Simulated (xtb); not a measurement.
# Molecular dynamics, with input and output: C$_{2}$H$_{7}$NZn (charge +1)

The run: molecular dynamics of C$_{2}$H$_{7}$NZn, charge +1, multiplicity 2. Method and program: GFN0-xTB (xtb 6.7.1).

The geometry was optimised with GFN2-xTB.

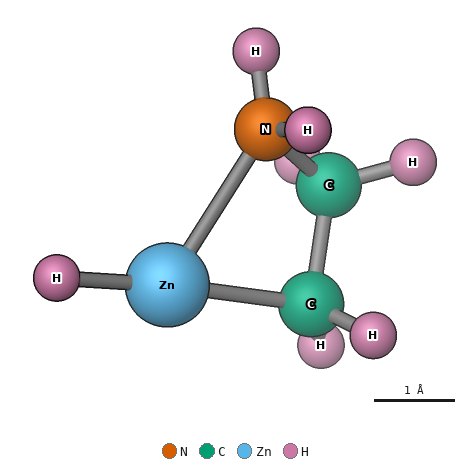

Fig. 1: The structure as given in the input (ball-and-stick view, seen at a tilt). Sticks mark near contacts. Bond lengths as drawn: C–C 1.53 Å, C–H 1.09 to 1.10 Å, C–N 1.48 Å, C–Zn 2.02 Å, H–N 1.02 Å, H–Zn 1.53 Å and N–Zn 2.32 Å.

The input (start.xyz):
```
11

N     -1.09695900     0.42851300    -0.21593100
C      0.34316900     0.72360000    -0.36094400
C      1.10682800    -0.33197600     0.43205600
Zn    -0.36141400    -1.71412400     0.27147100
H     -1.64031400     0.90974300    -0.92919000
H     -1.41153500     0.80288400     0.67719000
H      0.57285900     1.75184400    -0.04144100
H      0.58624400     0.63849900    -1.42321000
H      1.28299800     0.03981900     1.44339200
H      2.09179900    -0.47444400    -0.00809600
H     -1.40847500    -2.83135800     0.17520200
```

File xtb.inp:
```
$md
   temp=300
   time=0.5
   step=2
   dump=50
   hmass=4
   shake=2
$end
```

Run as:
```bash
xtb --gfn 0 --md -I xtb.inp -c 1 -u 1 -- start.xyz | tee xtb.out
```

What the program printed:
```
* xtb version 6.7.1
   ID    Z sym.   atoms
    1    7 N      1
    2    6 C      2, 3
    3   30 Zn     4
    4    1 H      5-11

           -------------------------------------------------
          |                Calculation Setup                |
           -------------------------------------------------

          program call               : xtb --gfn 0 --md -I xtb.inp -c 1 -u 1 -- start.xyz
          coordinate file            : start.xyz
          omp threads                :                     1

           -------------------------------------------------
          |                 G F N 0 - x T B                 |
           -------------------------------------------------

      * Hamiltonian:
        H0-scaling (s, p, d)           2.000000    2.486800    2.270000
        zeta-weighting                 1.000000
      * Dispersion:
        s8                             2.850000
        a1                             0.800000
        a2                             4.600000
        s9                             0.000000
      * Repulsion:
        kExp                           1.500000
        rExp                           1.000000
      * Coulomb:
        alpha                          0.000000
        third order                    atomic
        anisotropic                    false
      * Polar bond correction:
        rad-shift                      0.053700
        strength                      -0.012900
        en-exp                         3.484700
        en-scale                       0.509700

          ...................................................
          :                      SETUP                      :
          :.................................................:
          :  # basis functions                  30          :
          :  # atomic orbitals                  30          :
          :  # shells                           22          :
          :  # electrons                        21          :
          :  electronic temp.          300.0000000     K    :
          :  accuracy                    1.0000000          :
          :  -> integral cutoff          0.2500000E+02      :
          :  -> integral neglect         0.1000000E-07      :
          ...................................................
  Checking positiv definite overlap ...  done.

         #    Occupation            Energy/Eh            Energy/eV
      -------------------------------------------------------------
         1        2.0000           -0.7150003             -19.4561
       ...           ...                  ...                  ...
         5        2.0000           -0.5591763             -15.2160
         6        2.0000           -0.5397160             -14.6864
         7        2.0000           -0.5113601             -13.9148
         8        2.0000           -0.5049300             -13.7398
         9        2.0000           -0.4930447             -13.4164
        10        2.0000           -0.4527103             -12.3189
        11        1.0000           -0.4238074             -11.5324 (HOMO)
        12                         -0.1921036              -5.2274 (LUMO)
        13                         -0.1861737              -5.0660
        14                         -0.1546700              -4.2088
        15                         -0.1294040              -3.5213
        16                         -0.1227057              -3.3390
       ...                                ...                  ...
        30                          1.2952793              35.2463
      -------------------------------------------------------------
                  HL-Gap            0.2317039 Eh            6.3050 eV
             Fermi-level            0.0000000 Eh            0.0000 eV

 EHT (total)                   0 d,  0 h,  0 min,  0.001 sec
 EHT setup                      ...        0 min,  0.000 sec (  2.723%)
 Coordination number            ...        0 min,  0.000 sec (  1.799%)
 EEQ model density              ...        0 min,  0.000 sec (  1.838%)
 D4 Dispersion                  ...        0 min,  0.000 sec (  5.189%)
 Integral evaluation            ...        0 min,  0.000 sec ( 29.535%)
 Cholesky factorization         ...        0 min,  0.000 sec (  0.808%)
 Zeroth order Hamiltonian       ...        0 min,  0.000 sec (  9.810%)
 Gradient calculation           ...        0 min,  0.001 sec ( 44.246%)

         :::::::::::::::::::::::::::::::::::::::::::::::::::::
         ::                     SUMMARY                     ::
         :::::::::::::::::::::::::::::::::::::::::::::::::::::
         :: total energy             -10.140670368235 Eh    ::
         :: gradient norm              0.058848176984 Eh/a0 ::
         :: HOMO-LUMO gap              6.304982813757 eV    ::
         ::.................................................::
         :: H0 energy                -11.573726138036 Eh    ::
         :: repulsion energy           0.142703378653 Eh    ::
         :: electrostat energy         1.304945880831 Eh    ::
         :: -> Gsolv                   0.000000000000 Eh    ::
         ::    -> Gsasa                0.000000000000 Eh    ::
         ::    -> Gshift               0.000000000000 Eh    ::
         :: dispersion energy         -0.002070992739 Eh    ::
         :: short-range corr.         -0.012522496944 Eh    ::
         :: add. restraining           0.000000000000 Eh    ::
         :: total charge               1.000000000000 e     ::
         :::::::::::::::::::::::::::::::::::::::::::::::::::::

           -------------------------------------------------
          |                Property Printout                |
           -------------------------------------------------

    * Orbital Energies and Occupations

         #    Occupation            Energy/Eh            Energy/eV
      -------------------------------------------------------------
         1        2.0000           -0.7150003             -19.4561
         2        2.0000           -0.6253656             -17.0171
         3        2.0000           -0.5996079             -16.3162
         4        2.0000           -0.5740482             -15.6206
         5        2.0000           -0.5591763             -15.2160
         6        2.0000           -0.5397160             -14.6864
         7        2.0000           -0.5113601             -13.9148
         8        2.0000           -0.5049300             -13.7398
         9        2.0000           -0.4930447             -13.4164
        10        2.0000           -0.4527103             -12.3189
        11        1.0000           -0.4238074             -11.5324 (HOMO)
        12                         -0.1921036              -5.2274 (LUMO)
        13                         -0.1861737              -5.0660
        14                         -0.1546700              -4.2088
        15                         -0.1294040              -3.5213
        16                         -0.1227057              -3.3390
        17                         -0.0872288              -2.3736
        18                         -0.0710005              -1.9320
        19                         -0.0446680              -1.2155
        20                         -0.0254205              -0.6917
        21                          0.0003531               0.0096
        22                          0.0465166               1.2658
       ...                                ...                  ...
        30                          1.2952793              35.2463
      -------------------------------------------------------------
                  HL-Gap            0.2317039 Eh            6.3050 eV
             Fermi-level            0.0000000 Eh            0.0000 eV

     #   Z          covCN         q      C6AA      α(0)
     1   7 N        3.138    -0.755    39.621     9.425
     2   6 C        3.935     0.077    21.554     6.680
     3   6 C        3.656     0.042    22.497     6.884
     4  30 Zn       2.421    -0.147   121.746    21.658
     5   1 H        0.860     0.404     0.471     1.075
     6   1 H        0.860     0.395     0.489     1.095
     7   1 H        0.923     0.149     1.395     1.847
     8   1 H        0.924     0.183     1.187     1.704
     9   1 H        0.924     0.166     1.286     1.774
    10   1 H        0.925     0.163     1.307     1.788
    11   1 H        0.879     0.321     0.653     1.265

 Mol. C6AA /au·bohr⁶  :       1102.390264
 Mol. C8AA /au·bohr⁸  :      39675.881024
 Mol. α(0) /au        :         55.194586

Wiberg/Mayer (AO) data.
largest (>0.10) Wiberg bond orders for each atom

 ---------------------------------------------------------------------------
     #   Z sym  total        # sym  WBO       # sym  WBO       # sym  WBO
 ---------------------------------------------------------------------------
     1   7 N    3.180 --     5 H    0.961     6 H    0.956     2 C    0.955
                             4 Zn   0.253
     2   6 C    3.942 --     3 C    1.049     8 H    0.967     1 N    0.955
                             7 H    0.937
     3   6 C    3.461 --     2 C    1.049    10 H    0.957     9 H    0.947
                             4 Zn   0.405
     4  30 Zn   1.676 --    11 H    0.870     3 C    0.405     1 N    0.253
     5   1 H    0.966 --     1 N    0.961
     6   1 H    0.967 --     1 N    0.956
     7   1 H    0.983 --     2 C    0.937
     8   1 H    0.985 --     2 C    0.967
     9   1 H    0.990 --     3 C    0.947
    10   1 H    0.988 --     3 C    0.957
    11   1 H    0.913 --     4 Zn   0.870
 ---------------------------------------------------------------------------

Topologies differ in total number of bonds
Writing topology from bond orders to xtbtopo.mol

 dipole moment from electron density (au)
     X       Y       Z
   1.0874   0.1193   0.5644  total (Debye):    3.129

           -------------------------------------------------
          | TOTAL ENERGY              -10.140670368235 Eh   |
          | GRADIENT NORM               0.058848176984 Eh/α |
          | HOMO-LUMO GAP               6.304982813757 eV   |
           -------------------------------------------------
           -------------------------------------------------
          |               Molecular Dynamics                |
           -------------------------------------------------
 init_shake: metal bond            3           4 not constrained
 init_shake: metal bond            4          11 not constrained
 trajectories on xtb.trj or xtb.trj.<n>

 MD time /ps        :    0.50
 dt /fs             :    2.00
 SCC accuracy       :    2.00
 temperature /K     :  300.00
 max steps          :   250
 block length (av.) :  2500
 dumpstep(trj) /fs  :   50.00    25
 dumpstep(coords)/fs: 1000.00   500
 H atoms mass (amu) :     4
 # deg. of freedom  :    25
 SHAKE on. # bonds  :           8  all: T
 Berendsen THERMOSTAT on
         time (ps)    <Epot>      Ekin   <T>   T     Etot
      0    0.00      0.00000   0.0345    0.    0.   -10.10612
    200    0.40    -10.08758   0.0174  438.  440.   -10.12160
 average properties
 Epot               :  -10.097024047172717
 Epot (accurate SCC):  -10.137880819717669
 Ekin               :   1.6313907921130411E-002
 Etot               :  -10.080710139251586
 T                  :   412.12236272582766
 normal exit of md()

------------------------------------------------------------------------
------------------------------------------------------------------------
 total:
 *  cpu-time:     0 d,  0 h,  0 min,  0.303 sec
 * ratio c/w:     1.000 speedup
 SCF:
 *  cpu-time:     0 d,  0 h,  0 min,  0.002 sec
 * ratio c/w:     1.000 speedup
 MD:
 *  cpu-time:     0 d,  0 h,  0 min,  0.295 sec
 * ratio c/w:     1.000 speedup
```

Standard error:
```
normal termination of xtb
```

Trajectory as extended XYZ (Å, eV, eV/Å), 10 frames, from step=0 to step=9:
```
11
Properties=species:S:1:pos:R:3 step=0 time_fs=0.0 energy=-275.94170
N    -1.0970    0.4285   -0.2159
C     0.3432    0.7236   -0.3609
C     1.1068   -0.3320    0.4321
Zn   -0.3614   -1.7141    0.2715
H    -1.6403    0.9097   -0.9292
H    -1.4115    0.8029    0.6772
H     0.5729    1.7518   -0.0414
H     0.5862    0.6385   -1.4232
H     1.2830    0.0398    1.4434
H     2.0918   -0.4744   -0.0081
H    -1.4085   -2.8314    0.1752
11
Properties=species:S:1:pos:R:3 step=1 time_fs=50.0 energy=-275.58214
N    -1.1019    0.5168   -0.2565
C     0.3284    0.8346   -0.4445
C     1.0466   -0.2243    0.3857
Zn   -0.2986   -1.7378    0.3492
H    -1.6597    1.2266   -0.7261
H    -1.2201    0.6368    0.7477
H     0.5374    1.9132   -0.3736
H     0.6385    0.5535   -1.4543
H     0.4122   -0.6729    1.1528
H     1.8856   -0.7357   -0.0819
H    -1.3505   -2.5540   -0.2164
11
Properties=species:S:1:pos:R:3 step=2 time_fs=100.0 energy=-275.72539
N    -1.1246    0.7456   -0.1648
C     0.3319    0.7661   -0.4102
C     1.1481   -0.2429    0.3910
Zn   -0.4081   -1.8317    0.2925
H    -1.6157    1.1840   -0.9408
H    -1.4693    1.1434    0.7068
H     0.8108    1.7059   -0.0948
H     0.4299    0.6888   -1.4961
H     1.2487    0.3021    1.3317
H     2.1461   -0.4381    0.0037
H    -0.7532   -3.2239    0.0243
11
Properties=species:S:1:pos:R:3 step=3 time_fs=150.0 energy=-275.82686
N    -0.9558    0.6811    0.0306
C     0.4222    0.9248   -0.4426
C     1.3477    0.1117    0.4566
Zn   -0.4808   -1.8462    0.2059
H    -1.6248    0.5951   -0.7314
H    -1.4547    1.2266    0.7308
H     0.6599    1.9990   -0.4848
H     0.5105    0.5061   -1.4484
H     0.9769   -0.0200    1.4750
H     1.8779   -0.7371    0.0292
H    -0.4217   -3.2867    0.5950
11
Properties=species:S:1:pos:R:3 step=4 time_fs=200.0 energy=-276.15445
N    -0.9258    0.3056   -0.0531
C     0.3889    0.8530   -0.4456
C     1.3936    0.1232    0.4400
Zn   -0.5126   -1.7672    0.1986
H    -1.6489    0.4894   -0.7451
H    -1.2495    0.7663    0.7952
H     0.3080    1.9271   -0.2176
H     0.7275    0.7059   -1.4744
H     1.3624    0.2349    1.5257
H     2.1511   -0.5458    0.0366
H    -0.7489   -3.0887    0.7180
11
Properties=species:S:1:pos:R:3 step=5 time_fs=250.0 energy=-275.82786
N    -0.9829    0.0277   -0.3272
C     0.3454    0.6738   -0.3102
C     1.5331    0.0010    0.3702
Zn   -0.5239   -1.6241    0.2684
H    -1.6562    0.5170   -0.9127
H    -1.2965   -0.1781    0.6194
H     0.1939    1.6126    0.2446
H     0.7458    0.9141   -1.2985
H     1.7079    0.3688    1.3833
H     2.4251   -0.2318   -0.2081
H    -1.1218   -2.9756    0.4315
11
Properties=species:S:1:pos:R:3 step=6 time_fs=300.0 energy=-275.96293
N    -0.8455    0.2366   -0.4997
C     0.3707    1.0477   -0.2875
C     1.3546    0.0057    0.2342
Zn   -0.4857   -1.7182    0.3763
H    -1.4688    0.5791   -1.2276
H    -1.2394   -0.0941    0.3791
H     0.1763    1.9533    0.3078
H     0.8206    1.3572   -1.2343
H     1.1651   -0.3022    1.2644
H     1.7988   -0.6500   -0.5121
H    -0.8991   -3.1470    0.4627
11
Properties=species:S:1:pos:R:3 step=7 time_fs=350.0 energy=-275.95752
N    -0.9370    0.5166   -0.5532
C     0.3905    1.1002   -0.2715
C     1.1645   -0.1582    0.1074
Zn   -0.4293   -1.8140    0.4126
H    -1.1986    0.6947   -1.5203
H    -1.6367    0.9008    0.0789
H     0.2069    1.8001    0.5583
H     0.8147    1.6102   -1.1402
H     0.9303   -0.3891    1.1485
H     1.7350   -0.8128   -0.5485
H    -0.5896   -3.1864    0.7898
11
Properties=species:S:1:pos:R:3 step=8 time_fs=400.0 energy=-275.89707
N    -1.1509    0.7742   -0.4677
C     0.2875    0.9843   -0.2052
C     1.0042   -0.3312    0.0814
Zn   -0.3305   -1.8154    0.3968
H    -1.3167    0.2868   -1.3456
H    -1.5297    1.7030   -0.6429
H     0.2276    1.6424    0.6754
H     0.8034    1.3512   -1.0962
H     0.9199   -0.7359    1.0919
H     1.9180   -0.5452   -0.4695
H    -0.8352   -3.0972    0.9917
11
Properties=species:S:1:pos:R:3 step=9 time_fs=450.0 energy=-275.74034
N    -1.0733    0.8032   -0.4648
C     0.3531    1.1335   -0.2688
C     0.9102   -0.2387    0.0959
Zn   -0.3069   -1.8676    0.3805
H    -1.2231   -0.1750   -0.7017
H    -1.8180    1.4714   -0.6535
H     0.4233    1.7924    0.6104
H     0.9224    1.4657   -1.1407
H     0.8761   -0.4990    1.1557
H     1.8117   -0.6037   -0.3922
H    -1.3775   -2.8212    0.7303
```

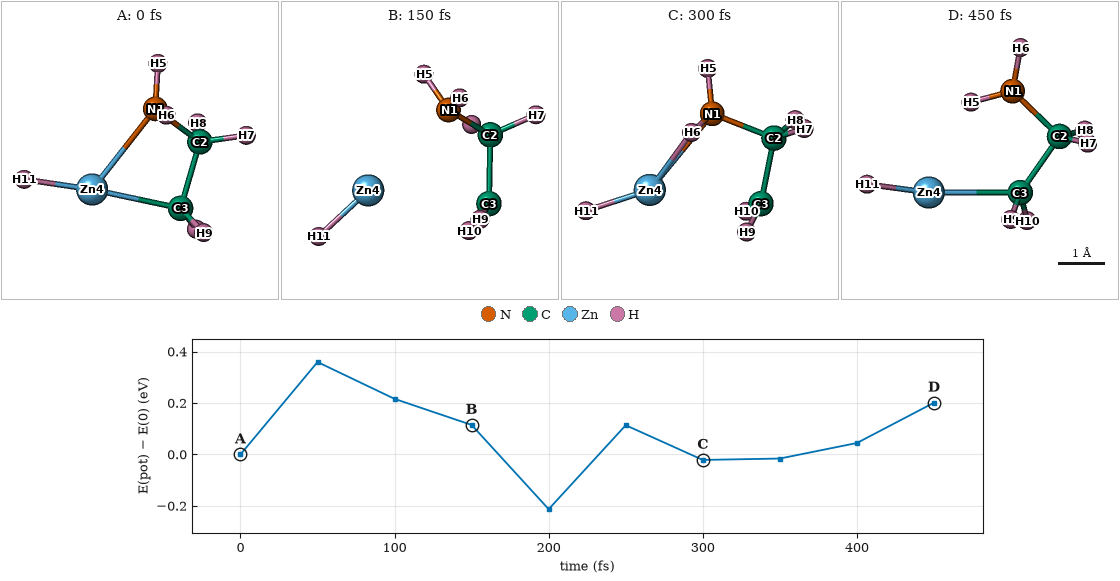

Fig. 2: Frames of the molecular dynamics (ball-and-stick, seen at a tilt) above the curves, on which the letters mark them. The trajectory kept here has 10 frames over 450 fs. The potential energy ends 0.201 eV above its first value. After an unweighted best fit of the last frame on the first, the root-mean-square displacement is 0.77 Å, and H6 has moved furthest (1.30 Å).

Summary:

```json
{"quantity": "outcome", "value": "finished"}
{"quantity": "trajectory", "value": "10 frames kept, 450 fs"}
{"quantity": "electrons treated", "value": "21"}
{"quantity": "potential energy (first step)", "value": "−10.140670 hartree"}
{"quantity": "dispersion energy (first step)", "value": "−0.002071 hartree"}
{"quantity": "basis functions (first step)", "value": "30"}
{"quantity": "hardware", "value": "1 thread of Intel Xeon (Granite Rapids), 96 GiB of memory available, shared host"}
{"quantity": "peak memory", "value": "0.068 GiB"}
```

Remarks:

So short a trajectory is not equilibrated.
